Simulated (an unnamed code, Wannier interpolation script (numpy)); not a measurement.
# 2H NiSe2 monolayer: spin Hall conductivity from Wannier functions, part 2 of 2

Wanted: a Wannier model of 2H NiSe2 monolayer with spin–orbit coupling and its spin Hall conductivity.

unnamed code; PBE, plane waves, spinors with spin–orbit coupling; Wannier interpolation.

So far. Step 5 (Topological invariants): The lowest 50 bands and the next ones touch, or come too close for this mesh to tell, so no index of the whole zone is read. Step 6 (The Wannier set): The run wrote the overlaps, projections and energies for the next step.

**7. Sums over the zone**

Level of this step: Wannier interpolation of PBE plane-wave DFT on spinors with spin-orbit coupling, PAW potentials; rigid bands, intrinsic parts (Wannier interpolation script (numpy)).

The spin Berry curvature peaks sharply where spin–orbit coupling splits states near the Fermi energy, so the sum is repeated on finer meshes, and a temperature smooths the occupation step.

A script picks the subspace from the projections, lowers the spread by a short descent, and takes spin and orbital operators from the orthonormalised projections. Pairs of states closer than 0.02 eV are damped in the spin and orbital sums (the key broadening serves the optics alone). Meshes are rounded to multiples of the Wannier mesh, and the results are averaged over the point group, which imposes its zeros and equalities. The tops of the windows are set anew from the energies on the Wannier mesh. The cell holds 16.2 Å along the normal, vacuum included. Logs give S/cm of that cell; tables and results give the sheet's conductance, and components with a current or field along the normal have no meaning.

Input file berry.in:

```
seed = w
model = projections
fermi_energy = 0.85039
temperature = 100
threads = 4
electrons = 22
meshes = 55 55 1  115 115 1  170 170 1
reduce_mesh = true
outer_window = -14.94 10.89
frozen_window = -14.94 3.85
subspace_iterations = 15
spread_steps = 150
start = atomic
broadening = 0.1
plane = -0.5 -0.5 -0.0  1 0 0  0 1 0
plane_points = 61
node_window = 0.2
node_mesh = 14
bands_file = bands.tsv
path = 0 0 0  0.5 0 0  0.33333333 0.33333333 0  0 0 0
check_window = 1.5
```

Run with:

```console
$ python berry.py berry.in
```

The log of the run:

```text
Wannier interpolation of Berry-phase quantities

 bands 76, functions 28, k-points 25 (5 5 1), neighbours 8
 states in the outer window: 44 to 46; frozen: 26 to 26
 subspace: Omega_I = 29.5141 A^2 after 15 iterations; least singular value of the projections 3.93e-01; spread descent 85 steps; share on the trial orbitals 0.9881
 total spread 35.5597 A^2
   n      centre (A)                     spread (A^2)
   1    0.0000   -0.0003    8.0800     3.5019
   2    0.0000   -0.0003    8.0800     3.5019
   3    0.0000    0.0003    8.0800     0.5273
   4    0.0000    0.0003    8.0800     0.5273
   5    0.0000   -0.0062    8.0800     0.5030
   6    0.0000   -0.0062    8.0800     0.5030
[...]
sums are averaged over 24 operations of the point group (12 with time reversal)
 Fermi level of the model for 22 electrons at 100 K: 0.8672 eV (+17 meV from the typed one)

 bands on the path within 1.5 eV of the Fermi level: miss against the run's own, r.m.s. 9.3 meV, largest 34 meV (704 levels)
 model ready after 2 s

 anomalous Hall conductivity at the Fermi level (S/cm)
   mesh            T = 0: yz          zx          xy    |  T: yz          zx          xy       seconds   points summed
   55   55    1          0.0         0.0         0.0  |         0.0         0.0         0.0       1.0      3025
  115  115    1          0.0         0.0         0.0  |         0.0         0.0         0.0       0.5      1400
  170  170    1          0.0         0.0         0.0  |         0.0         0.0         0.0       1.0      2850
 mesh 55 55 1: spin Hall z:xy x:yz y:zx     164.4      -3.9      38.8; orbital     685.5    -143.3    -118.4; Nernst   0.000   0.000   0.000
 mesh 115 115 1: spin Hall z:xy x:yz y:zx     166.9      -3.9      40.8; orbital     685.1    -143.1    -117.3; Nernst   0.000   0.000   0.000
 mesh 170 170 1: spin Hall z:xy x:yz y:zx     168.0      -3.9      41.1; orbital     685.1    -143.0    -117.2; Nernst   0.000   0.000   0.000
 largest part removed by the averaging on the shifted mesh 55 55 1 (noise of model and mesh): ahc 1, shc 2, ohc 5

 at the Fermi level, T = 100 K: states below 21.999, density of states 3.128 /eV a cell
[...]
plasma energies xx yy zz (eV):    2.311    2.311    0.000
[...]
spin Hall conductivity ((hbar/e) S/cm); rows current, columns field
   x         0.0        0.0        0.0
             0.0        0.0       -3.9
             0.0      -41.1        0.0
   y         0.0        0.0        3.9
             0.0        0.0        0.0
            41.1        0.0        0.0
   z         0.0      168.0        0.0
          -168.0        0.0        0.0
             0.0        0.0        0.0
 orbital (atom-centred) Hall conductivity ((hbar/e) S/cm); rows current, columns field
   x         0.0        0.0        0.0
             0.0        0.0     -143.0
             0.0      117.2        0.0
   y         0.0        0.0      143.0
             0.0        0.0        0.0
          -117.2        0.0        0.0
   z         0.0      685.1        0.0
          -685.1        0.0        0.0
             0.0        0.0        0.0
[...]
curvature map on 61 x 61 points: largest |Omega| x y z (A^2)        0.0        0.0       49.8

 touching points of neighbouring bands within 0.2 eV: 3 found (0 s; the search isn't exhaustive)
    k (fractional)              lower band  E-EF (eV)  Chern number
   0.0000   0.0871   0.0000       19       0.121 line or unresolved
  -0.1473   0.1493   0.0000       21       0.026 line or unresolved
   0.1516  -0.1538   0.0000       21       0.002 line or unresolved

 done after 7 s
```

Elapsed: 7.3 s, on 4 threads of Arm Neoverse V2, shared host; peak memory 0.15 GiB; 15 s of CPU time.

The model follows the run's bands within 1.5 eV of the Fermi energy to 9.3 meV r.m.s. and 34 meV at worst, inside the 50 and 400 meV that were set as limits.

Wannier model against the run's bands. The electronic bands at the labelled points (eV, zero at the Fermi level of the self-consistent run; # counts the bands kept):

| point | #15 | #16 | #17 | #18 | #19 | #20 | #21 | #22 |
| --- | --- | --- | --- | --- | --- | --- | --- | --- |
| Γ | 0.52 | 0.52 | 0.62 | 0.62 | 0.70 | 0.70 | 1.02 | 1.02 |
| M | -1.66 | -1.66 | -1.35 | -1.35 | 0.90 | 0.90 | 1.21 | 1.21 |
| K | -2.15 | -2.02 | -1.14 | -0.98 | -0.17 | -0.14 | 1.39 | 1.41 |
| Γ | 0.52 | 0.52 | 0.62 | 0.62 | 0.70 | 0.70 | 1.02 | 1.02 |

The same for DFT:

```
point    #15    #16    #17    #18    #19    #20   #21   #22
    Γ   0.52   0.52   0.62   0.62   0.70   0.70  1.02  1.02
    M  -1.67  -1.67  -1.36  -1.36   0.92   0.92  1.22  1.22
    K  -2.15  -2.02  -1.13  -0.97  -0.16  -0.13  1.38  1.41
    Γ   0.52   0.52   0.62   0.62   0.70   0.70  1.02  1.02
```

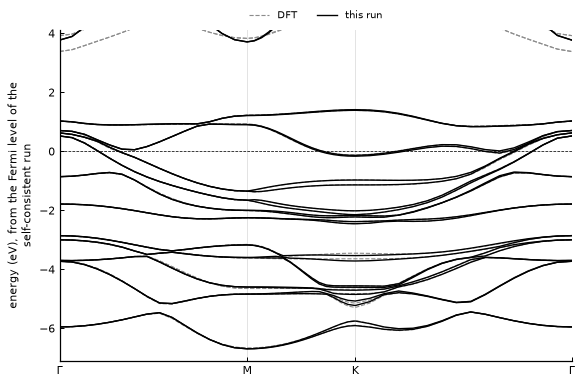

Electronic bands along the path; dashed: DFT.

On the meshes from coarse to fine the spin Hall component z:xy at 100 K reads 0.686, 0.696 and 0.701 (hbar/e) e²/h. The last step changes it by under 1 %, so at the Fermi energy the sum has settled for this model.

T = 100 K, mesh [170, 170, 1]. The spin Hall conductivity, z:xy by shift of the Fermi energy, zero at the neutral filling:

```csv
shift of the Fermi energy (eV),"spin Hall conductivity, z:xy ((hbar/e) e²/h)"
-1.50,0.31
-1.25,0.07
-1.00,-0.028
-0.75,0.111
-0.50,0.138
-0.25,0.157
0.00,0.701
0.25,0.785
0.50,1.07
0.75,0.99
1.00,0.029
1.25,-0.01
1.50,-0.006
```

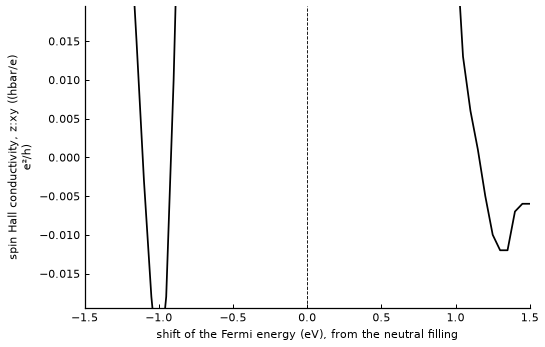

Spin Hall conductivity, z:xy, plotted against shift of the Fermi energy.

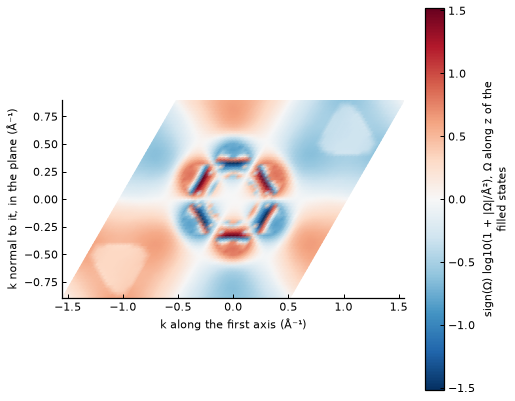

Sign(Ω) log10(1 + |Ω|/Å²), Ω along z of the filled states over k along [1.0, 0.0, 0.0] and k along [0.0, 1.0, 0.0].

**8. A variant**

The frozen window is ended under the Fermi energy on purpose, to show what it protects.

Input file berry.in:

```
seed = w
model = projections
fermi_energy = 0.85039
temperature = 100
threads = 4
electrons = 22
meshes = 55 55 1  115 115 1
reduce_mesh = true
outer_window = -14.94 10.89
subspace_iterations = 15
spread_steps = 150
start = atomic
broadening = 0.1
frozen_window = -14.94 0.35
bands_file = bands.tsv
path = 0 0 0  0.5 0 0  0.33333333 0.33333333 0  0 0 0
check_window = 1.5
```

Run with:

```console
$ python berry.py berry.in
```

The log of the run:

```text
Wannier interpolation of Berry-phase quantities

 bands 76, functions 28, k-points 25 (5 5 1), neighbours 8
 states in the outer window: 44 to 46; frozen: 18 to 22
 subspace: Omega_I = 28.1945 A^2 after 15 iterations; least singular value of the projections 3.93e-01; spread descent 81 steps; share on the trial orbitals 0.9894
 total spread 33.9987 A^2
   n      centre (A)                     spread (A^2)
   1    0.0000   -0.0006    8.0800     3.4470
   2    0.0000   -0.0006    8.0800     3.4470
   3    0.0000    0.0001    8.0800     0.5280
   4    0.0000    0.0001    8.0800     0.5280
   5    0.0000   -0.0006    8.0800     0.4745
   6    0.0000   -0.0006    8.0800     0.4745
[...]
sums are averaged over 24 operations of the point group (12 with time reversal)
 Fermi level of the model for 22 electrons at 100 K: 1.0524 eV (+202 meV from the typed one)

 bands on the path within 1.5 eV of the Fermi level: miss against the run's own, r.m.s. 92.2 meV, largest 270 meV (672 levels)
 model ready after 2 s

 anomalous Hall conductivity at the Fermi level (S/cm)
   mesh            T = 0: yz          zx          xy    |  T: yz          zx          xy       seconds   points summed
   55   55    1          0.0         0.0         0.0  |         0.0         0.0         0.0       1.0      3025
  115  115    1          0.0         0.0         0.0  |         0.0         0.0         0.0       0.5      1400
 mesh 55 55 1: spin Hall z:xy x:yz y:zx     177.7      -2.1      36.4; orbital     674.5    -122.1    -107.0; Nernst   0.000   0.000   0.000
 mesh 115 115 1: spin Hall z:xy x:yz y:zx     177.6      -2.3      36.9; orbital     673.0    -121.7    -106.8; Nernst   0.000   0.000   0.000
 largest part removed by the averaging on the shifted mesh 55 55 1 (noise of model and mesh): ahc 0, shc 2, ohc 2

 at the Fermi level, T = 100 K: states below 22.000, density of states 2.391 /eV a cell
[...]
plasma energies xx yy zz (eV):    2.025    2.025    0.000
[...]
spin Hall conductivity ((hbar/e) S/cm); rows current, columns field
   x         0.0        0.0        0.0
             0.0        0.0       -2.3
             0.0      -36.9        0.0
   y         0.0        0.0        2.3
             0.0        0.0        0.0
            36.9        0.0        0.0
   z         0.0      177.6        0.0
          -177.6        0.0        0.0
             0.0        0.0        0.0
 orbital (atom-centred) Hall conductivity ((hbar/e) S/cm); rows current, columns field
   x         0.0        0.0        0.0
             0.0        0.0     -121.7
             0.0      106.8        0.0
   y         0.0        0.0      121.7
             0.0        0.0        0.0
          -106.8        0.0        0.0
   z         0.0      673.0        0.0
          -673.0        0.0        0.0
             0.0        0.0        0.0
[...]
done after 4 s
```

The job ended after 4.2 s (4 threads; peak memory 0.15 GiB; 8.8 s of CPU time).

Read from the output:

| Item | Value |
| --- | --- |
| gauge-invariant spread | 28.19 Å² |
| miss along the path near the Fermi energy, r.m.s. | 0.09220 eV |
| miss along the path near the Fermi energy, largest | 0.2704 eV |
| total spread | 34.00 Å² |

The miss along the path goes from 9.3 to 92 meV r.m.s. This model isn't held to the run's states at the Fermi energy, so its sums don't count.

**9. A changed input**

One choice of the model is changed to see whether the results hang on it: a higher frozen window.

Edit berry.in of step 8 so:

```diff
@@ -13,3 +13,3 @@
 broadening = 0.1
-frozen_window = -14.94 0.35
+frozen_window = -14.94 4.18
 bands_file = bands.tsv
```

Run with:

```console
$ python berry.py berry.in
```

The log of the run:

```text
Wannier interpolation of Berry-phase quantities

 bands 76, functions 28, k-points 25 (5 5 1), neighbours 8
 states in the outer window: 44 to 46; frozen: 26 to 26
 subspace: Omega_I = 29.5141 A^2 after 15 iterations; least singular value of the projections 3.93e-01; spread descent 85 steps; share on the trial orbitals 0.9881
 total spread 35.5597 A^2
   n      centre (A)                     spread (A^2)
   1    0.0000   -0.0003    8.0800     3.5019
   2    0.0000   -0.0003    8.0800     3.5019
   3    0.0000    0.0003    8.0800     0.5273
   4    0.0000    0.0003    8.0800     0.5273
   5    0.0000   -0.0062    8.0800     0.5030
   6    0.0000   -0.0062    8.0800     0.5030
[...]
sums are averaged over 24 operations of the point group (12 with time reversal)
 Fermi level of the model for 22 electrons at 100 K: 0.8682 eV (+18 meV from the typed one)

 bands on the path within 1.5 eV of the Fermi level: miss against the run's own, r.m.s. 9.3 meV, largest 34 meV (704 levels)
 model ready after 2 s

 anomalous Hall conductivity at the Fermi level (S/cm)
   mesh            T = 0: yz          zx          xy    |  T: yz          zx          xy       seconds   points summed
   55   55    1          0.0         0.0         0.0  |         0.0         0.0         0.0       1.0      3025
  115  115    1          0.0         0.0         0.0  |         0.0         0.0         0.0       0.5      1400
 mesh 55 55 1: spin Hall z:xy x:yz y:zx     165.1      -4.0      38.7; orbital     686.8    -142.7    -116.3; Nernst   0.000   0.000   0.000
 mesh 115 115 1: spin Hall z:xy x:yz y:zx     167.3      -3.9      40.7; orbital     686.3    -142.5    -115.3; Nernst   0.000   0.000   0.000
 largest part removed by the averaging on the shifted mesh 55 55 1 (noise of model and mesh): ahc 1, shc 2, ohc 6

 at the Fermi level, T = 100 K: states below 22.002, density of states 3.106 /eV a cell
[...]
plasma energies xx yy zz (eV):    2.239    2.239    0.000
[...]
spin Hall conductivity ((hbar/e) S/cm); rows current, columns field
   x         0.0        0.0        0.0
             0.0        0.0       -3.9
             0.0      -40.7        0.0
   y         0.0        0.0        3.9
             0.0        0.0        0.0
            40.7        0.0        0.0
   z         0.0      167.3        0.0
          -167.3        0.0        0.0
             0.0        0.0        0.0
 orbital (atom-centred) Hall conductivity ((hbar/e) S/cm); rows current, columns field
   x         0.0        0.0        0.0
             0.0        0.0     -142.5
             0.0      115.3        0.0
   y         0.0        0.0      142.5
             0.0        0.0        0.0
          -115.3        0.0        0.0
   z         0.0      686.3        0.0
          -686.3        0.0        0.0
             0.0        0.0        0.0
[...]
done after 4 s
```

It took 4.2 s on 4 threads; peak memory 0.15 GiB; 8.8 s of CPU time.

This step gave:

* gauge-invariant spread: 29.51 Å²
* miss along the path near the Fermi energy, r.m.s.: 0.009311 eV
* miss along the path near the Fermi energy, largest: 0.03415 eV
* total spread: 35.56 Å²

On the same mesh the spin Hall value goes from 0.696 to 0.698 (hbar/e) e²/h, a change of 0.26 %, so on this mesh it hardly hangs on this choice.

**10. A check by hand**

The log gives 168.0 (ħ/e) × S/cm for a cell 16.16 Å high. A sheet's conductance is that value times the height: 168.0 S/cm × 16.16×10⁻⁸ cm = 2.715×10⁻⁵ S. One quantum is e²/h = 3.874×10⁻⁵ S, so the sheet carries 0.701 (ħ/e) × e²/h, whatever the vacuum.

**11. What came out**

| Quantity | Value |
| --- | --- |
| spin Hall conductivity z:xy (spin:current,field) at 100 K | 0.701 (hbar/e) e²/h |
| orbital Hall conductivity z:xy at 100 K, atom-centred L of all projected shells | 2.86 (hbar/e) e²/h |
| Wannier functions | 28, miss along the path 9.3 meV r.m.s. near the Fermi energy |

What this shows: The spin Hall conductivity z:xy is 0.701 (hbar/e) e²/h. Within ±1.0 eV this spin Hall component is largest in size, about 1.1, with the Fermi energy shifted by 0.45 eV; away from zero shift the mesh wasn't checked. The curvature on the map reaches about 50 Å². Only the intrinsic part is computed; wherever there are carriers, scattering adds side-jump and skew parts of either sign.

[Logs and program files are shortened in this print: banners, set-up blocks, solver, clock and traceback lines can be left out without a mark of their own.]

[Logs are printed without paths, hosts, clocks, repeated set-up lines and the standing remarks that a program may print on its own settings, such as how far it seeks lower states.]

[Hosts, paths, dates, database ids (printed as entryN), source tags and the programs' standing remarks are cut or masked in the printed files.]

[Where a cell is said to come from a database of computed structures, the database is the Materials Project.]

[Lattice constants of own cells that a recipe calls measured were typed without a cited source.]
